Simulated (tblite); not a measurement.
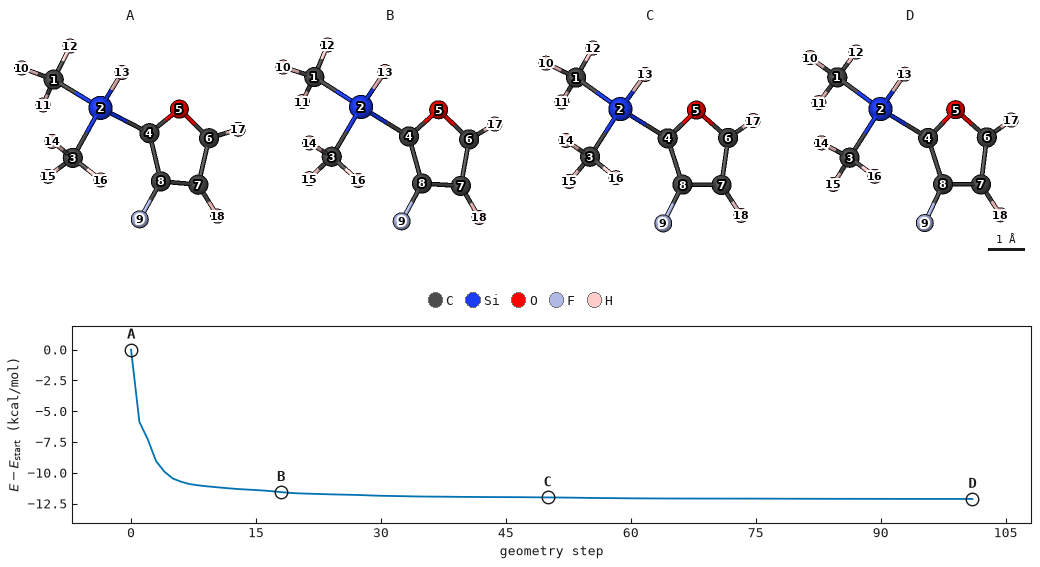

Frames of a relaxation of C$_{6}$H$_{9}$FOSi, marked on the history of the run. The picture is a ball-and-stick view, seen at a tilt.

Method: tblite 0.8.0, GFN2-xTB geometry optimisation, gas phase. 

**Describe the path.**

H10 moves most after the best rigid fit: 0.39 Å. Largest moves by element: H 0.39 Å, F 0.18 Å, C 0.15 Å, O 0.11 Å, Si 0.09 Å. Some distances before and after: C1–Si2 1.848 → 1.902 Å, C7–C8 1.363 → 1.412 Å, C4–O5 1.310 → 1.355 Å, C1–H10 1.128 → 1.086 Å. Among the angles between lasting bonds that change: O5–C6–H17 128.3° → 117.4°, Si2–C4–C8 124.8° → 134.0°, H15–C3–H16 116.0° → 107.2°. The energy falls by 12.1 kcal/mol in 101 geometry steps. The run took 2.8 s on 1 thread of Intel(R) Xeon(R) Processor @ 2.50GHz, on a shared host. From step 0 to 18: H17 moves most (0.18 Å), energy −11.6 kcal/mol. From step 18 to 50: H16 moves most (0.21 Å), energy −0.43 kcal/mol. From step 50 to 101: H10 moves most (0.20 Å), energy −0.12 kcal/mol.

| step | E − E(0), kcal/mol |
| --- | --- |
| 0 | 0.00 |
| 1 | -5.86 |
| 2 | -7.27 |
| 3 | -9.04 |
| 4 | -9.90 |
| 5 | -10.45 |
| 6 | -10.72 |
| 7 | -10.90 |
| 8 | -11.01 |
| 9 | -11.09 |
| 10 | -11.15 |
| 15 | -11.40 |
| 20 | -11.66 |
| 24 | -11.74 |
| 29 | -11.84 |
| 34 | -11.91 |
| 39 | -11.94 |
| 44 | -11.97 |
| 48 | -11.98 |
| 53 | -12.01 |
| 58 | -12.05 |
| 63 | -12.08 |
| 67 | -12.08 |
| 72 | -12.09 |
| 77 | -12.09 |
| 82 | -12.10 |
| 87 | -12.11 |
| 91 | -12.11 |
| 96 | -12.12 |
| 101 | -12.12 |
